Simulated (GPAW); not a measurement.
AlClO: excited-state calculation (part 1 of 2)

- system: AlClO, SMILES [O]=[Al][Cl]
- method: DELTA-SCF (revPBE)/dzp, UKS, scalar-relativistic datasets (GPAW 26.7.0)

The geometry comes from this level: GFN2-xTB.

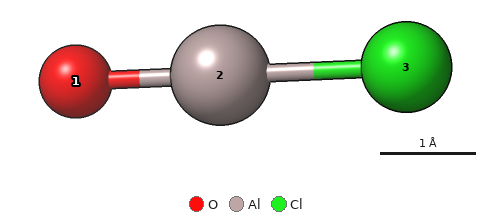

Figure 1. The input geometry (ball-and-stick view, seen at a tilt; atoms are numbered from 1 in the order of the input). Sticks mark near contacts. Bond lengths as drawn: Al–Cl 2.01 Å and Al–O 1.57 Å.

Input (gs_mom.py):
```python
from ase import Atoms
from gpaw import GPAW
from gpaw.directmin.tools import excite
from gpaw.mom import prepare_mom_calculation

# Geometry
molecule = Atoms(["O", "Al", "Cl"],
    positions=[[  0.107470,   1.694260,   0.245960],
               [  0.009340,   0.147220,   0.021380],
               [ -0.116820,  -1.841490,  -0.267330]])
molecule.center(vacuum=4.5)

# DFT calculator
calc = GPAW(mode="lcao",
            spinpol=True,
            nbands="nao",
            xc="revPBE",
            maxiter=100,
            occupations={"name": "fixed-uniform"},
            h=0.2,
            symmetry="off",
            basis="dzp",
            txt="-")
molecule.calc = calc
e0 = molecule.get_potential_energy()
calc.write("gs.gpw", mode="all")

# Delta-SCF with the maximum overlap method
gaps = {}
for name, spins in [('mixed', (0, 0)), ('triplet', (0, 1))]:
    calc = GPAW("gs.gpw", txt=f'{name}.txt')
    molecule = calc.get_atoms()
    f_sn = excite(calc, 0, 0, spin=spins)
    prepare_mom_calculation(calc, molecule, f_sn)
    gaps[name] = molecule.get_potential_energy() - e0
    print(f'{name:8} {gaps[name]:.3f} eV')
singlet = 2 * gaps['mixed'] - gaps['triplet']
print(f"Spin-purified singlet   {singlet:.3f} eV")
```

Launched with:
```bash
python3 gs_mom.py
```

Output:
```
__  _  _
 | _ |_)|_||  |
 |__||  | ||/\| - 26.7.0

units:  Angstrom and eV
cores:  1
OpenMP: False

Versions:
  Python: 3.12.14
  ASE:    3.29.0
  Numpy:  2.5.5
  Scipy:  1.18.1
  Libxc:  7.0.0

        _gpaw.cpython-312-aarch64-linux-gnu.so

Input parameters:
  mode=LCAO(),
  basis={'default': 'dzp'},
  h=0.2,
  maxiter=100,
  nbands='nao',
  occupations=Occupations(name='fixed-uniform'),
  spinpol=True,
  symmetry=Symmetry(point_group=False, time_reversal=False),
  xc=XC(name='revPBE')
         .----------------------.
        /|                      |
       / |                      |
      /  |                      |
     /   |                      |
    /    |                      |
   /     |                      |
  /      |                      |
 *       |                      |
 |       |        O             |
 |       |       Al             |
 |       |     Cl               |
 |       .----------------------.
 |      /                      /
 |     /                      /
 |    /                      /
 |   /                      /
 |  /                      /
 | /                      /
 |/                      /
 *----------------------*

Atoms  # Å, Bohr magnetons
|   | symbol |        x |        y |        z |    initial magnetic moments |
|---|--------|----------|----------|----------|-----------------------------|
| 0 |      O | 4.724290 | 8.035750 | 5.013290 | ( 0.0000,  0.0000,  0.0000) |
| 1 |     Al | 4.626160 | 6.488710 | 4.788710 | ( 0.0000,  0.0000,  0.0000) |
| 2 |     Cl | 4.500000 | 4.500000 | 4.500000 | ( 0.0000,  0.0000,  0.0000) |

Unit cell  # Å
| periodic |        x |         y |        z |   lengths |    angles |
|----------|----------|-----------|----------|-----------|-----------|
|       no | 9.224290 |  0.000000 | 0.000000 |  9.224290 | 90.000000 |
|       no | 0.000000 | 12.535750 | 0.000000 | 12.535750 | 90.000000 |
|       no | 0.000000 |  0.000000 | 9.513290 |  9.513290 | 90.000000 |

Number of symmetries: 1
Symmetry operations  # r_c * U_cc + t_c -> r_c
|   | kind |            matrix            |
|---|------|------------------------------|
| 0 |  E   |  1, 0, 0,  0, 1, 0,  0, 0, 1 |

BZ-sampling:
  Number of BZ points: 1
  Number of IBZ points: 1

  Monkhorst-Pack size: [1, 1, 1]
  Monkhorst-Pack shift: [0, 0, 0]

K-points  # in reciprocal-cell coordinates
|   |                                coordinates |     weight |
|---|--------------------------------------------|------------|
| 0 | (  0.00000000,   0.00000000,   0.00000000) | 1.00000000 |

basis functions: 39
Spin-components: 2 (collinear spins)
Bands:           39
Projectors:      15
Spin-degeneracy: 1
Datatype:        <class 'float'>

  Storage: CPU
  Wave functions: 24_336 bytes (24_336 per core)

Parallelization:
  kpt:    1
  domain: 1
  band:   1

Density:
  Valence electrons: 16.0
  Components: 2
  Grid points: [48 64 48]
  Charge: 0.0  # |e|

Potential:
  Grid points: [48 64 48]

species:
  O:
    name:    Oxygen
    Z:       8.0
    valence: 6
    core:    2
    charge:  0.0  # [|e|]
    file:    O.revPBE.gz
    compensation charges:
      type: gauss
      rc: 0.21  # [Å]
      lmax: 2
    cutoffs:
      filter: 1.17  # [Å]
      core: 0.83  # [Å]
    projectors
    | kind |    occ | energy [eV] | rcut [Å] |
    |------|--------|-------------|----------|
    |   2s |  2.000 |     -23.998 |    0.688 |
    |   2p |  4.000 |      -8.969 |    0.598 |
    |    s |        |       3.214 |    0.688 |
    |    p |        |      18.243 |    0.598 |
    |    d |        |       0.000 |    0.619 |

    LCAO basis set for O:
      Name: dzp
      File: O.dzp.basis.gz
      Number of radial functions: 5
      Number of spherical harmonics: 13
        l=0, rc=4.3438 Bohr: 2s-sz confined orbital
        l=1, rc=5.3906 Bohr: 2p-sz confined orbital
        l=0, rc=2.2969 Bohr: 2s-dz split-valence wave
        l=1, rc=2.8906 Bohr: 2p-dz split-valence wave
        l=2, rc=5.3906 Bohr: d-type Gaussian polarization
      Number of RI-basis functions 0

  Al:
    name:    Aluminium
    Z:       13.0
    valence: 3
    core:    10
    charge:  0.0  # [|e|]
    file:    Al.revPBE.gz
    compensation charges:
      type: gauss
      rc: 0.34  # [Å]
      lmax: 2
    cutoffs:
      filter: 1.91  # [Å]
      core: 2.36  # [Å]
    projectors
    | kind |    occ | energy [eV] | rcut [Å] |
    |------|--------|-------------|----------|
    |   3s |  2.000 |      -7.723 |    1.085 |
    |   3p |  1.000 |      -2.699 |    1.085 |
    |    s |        |      19.489 |    1.085 |
    |    p |        |      24.513 |    1.085 |
    |    d |        |       0.000 |    1.085 |

    LCAO basis set for Al:
      Name: dzp
      File: Al.dzp.basis.gz
      Number of radial functions: 5
      Number of spherical harmonics: 13
        l=0, rc=7.8750 Bohr: 3s-sz confined orbital
        l=1, rc=10.4219 Bohr: 3p-sz confined orbital
        l=0, rc=4.6094 Bohr: 3s-dz split-valence wave
        l=1, rc=6.2812 Bohr: 3p-dz split-valence wave
        l=2, rc=10.4219 Bohr: d-type Gaussian polarization
      Number of RI-basis functions 0

  Cl:
    name:    Chlorine
    Z:       17.0
    valence: 7
    core:    10
    charge:  0.0  # [|e|]
    file:    Cl.revPBE.gz
    compensation charges:
      type: gauss
      rc: 0.25  # [Å]
      lmax: 2
    cutoffs:
      filter: 1.40  # [Å]
      core: 1.49  # [Å]
    projectors
    | kind |    occ | energy [eV] | rcut [Å] |
    |------|--------|-------------|----------|
    |   3s |  2.000 |     -20.668 |    0.794 |
    |   3p |  5.000 |      -8.559 |    0.794 |
    |    s |        |       6.544 |    0.794 |
    |    p |        |      18.652 |    0.794 |
    |    d |        |       0.000 |    0.794 |

    LCAO basis set for Cl:
      Name: dzp
      File: Cl.dzp.basis.gz
      Number of radial functions: 5
      Number of spherical harmonics: 13
        l=0, rc=5.1719 Bohr: 3s-sz confined orbital
        l=1, rc=6.2656 Bohr: 3p-sz confined orbital
        l=0, rc=2.8281 Bohr: 3s-dz split-valence wave
        l=1, rc=3.5156 Bohr: 3p-dz split-valence wave
        l=2, rc=6.2656 Bohr: d-type Gaussian polarization
      Number of RI-basis functions 0

Reference energy: -21206.087911  # eV

eigensolver:
  <gpaw.new.lcao.eigensolver.LCAOEigensolver object at 0xfd2a466791f0>
density mixing:
  MSR1-Mixer
  Pratt-step length: 0.05
  Maximum mixing coefficient: 0.75
  Old densities: 10
  SVD Regularization: 0.005
  Good broyden scale: 1.0
  Trust region scale: 1.0
  Backstep threshold: 4.0
  History deletion threshold: 6.0
  Fourier metric: weight=20.0, sigma=0.015

occupation numbers:
  Fixed-uniform occupations:
  [[1. 1. 1. 1. 1. 1. 1. 1. 0. 0. 0. 0. 0. 0. 0. 0. 0. 0. 0. 0. 0. 0. 0. 0.
    0. 0. 0. 0. 0. 0. 0. 0. 0. 0. 0. 0. 0. 0. 0.]
   [1. 1. 1. 1. 1. 1. 1. 1. 0. 0. 0. 0. 0. 0. 0. 0. 0. 0. 0. 0. 0. 0. 0. 0.
    0. 0. 0. 0. 0. 0. 0. 0. 0. 0. 0. 0. 0. 0. 0.]]

FastPoissonSolver using
    Stencil: 6*3+1=19 point O(h^6) finite-difference Laplacian
    FFT axes: []
    FST axes: [np.int64(0), np.int64(2), np.int64(1)]

xc functional:
  name: revPBE with 2 nearest neighbor stencil
interpolation: tri-quintic # 5. degree polynomial

         .----------------------.
        /|                      |
       / |                      |
      /  |                      |
     /   |                      |
    /    |                      |
   /     |                      |
  /      |                      |
 *       |                      |
 |       |        O             |
 |       |       Al             |
 |       |     Cl               |
 |       .----------------------.
 |      /                      /
 |     /                      /
 |    /                      /
 |   /                      /
 |  /                      /
 | /                      /
 |/                      /
 *----------------------*

Atoms  # Å, Bohr magnetons
|   | symbol |        x |        y |        z |    initial magnetic moments |
|---|--------|----------|----------|----------|-----------------------------|
| 0 |      O | 4.724290 | 8.035750 | 5.013290 | ( 0.0000,  0.0000,  0.0000) |
| 1 |     Al | 4.626160 | 6.488710 | 4.788710 | ( 0.0000,  0.0000,  0.0000) |
| 2 |     Cl | 4.500000 | 4.500000 | 4.500000 | ( 0.0000,  0.0000,  0.0000) |

Unit cell  # Å
| periodic |        x |         y |        z |   lengths |    angles |
|----------|----------|-----------|----------|-----------|-----------|
|       no | 9.224290 |  0.000000 | 0.000000 |  9.224290 | 90.000000 |
|       no | 0.000000 | 12.535750 | 0.000000 | 12.535750 | 90.000000 |
|       no | 0.000000 |  0.000000 | 9.513290 |  9.513290 | 90.000000 |

Number of symmetries: 1
Symmetry operations  # r_c * U_cc + t_c -> r_c
|   | kind |            matrix            |
|---|------|------------------------------|
| 0 |  E   |  1, 0, 0,  0, 1, 0,  0, 0, 1 |

BZ-sampling:
  Number of BZ points: 1
  Number of IBZ points: 1

  Monkhorst-Pack size: [1, 1, 1]
  Monkhorst-Pack shift: [0, 0, 0]

K-points  # in reciprocal-cell coordinates
|   |                                coordinates |     weight |
|---|--------------------------------------------|------------|
| 0 | (  0.00000000,   0.00000000,   0.00000000) | 1.00000000 |

basis functions: 39
Spin-components: 2 (collinear spins)
Bands:           39
Projectors:      15
Spin-degeneracy: 1
Datatype:        <class 'float'>

  Storage: CPU
  Wave functions: 24_336 bytes (24_336 per core)

Parallelization:
  kpt:    1
  domain: 1
  band:   1

Density:
  Valence electrons: 16.0
  Components: 2
  Grid points: [48 64 48]
  Charge: 0.0  # |e|

Potential:
  Grid points: [48 64 48]
```

Cost: the GPAW run behind this (3 atoms in its input) took 25 s (wall time) on one thread of Arm Neoverse V1. The host was shared with other jobs, which can slow a run.
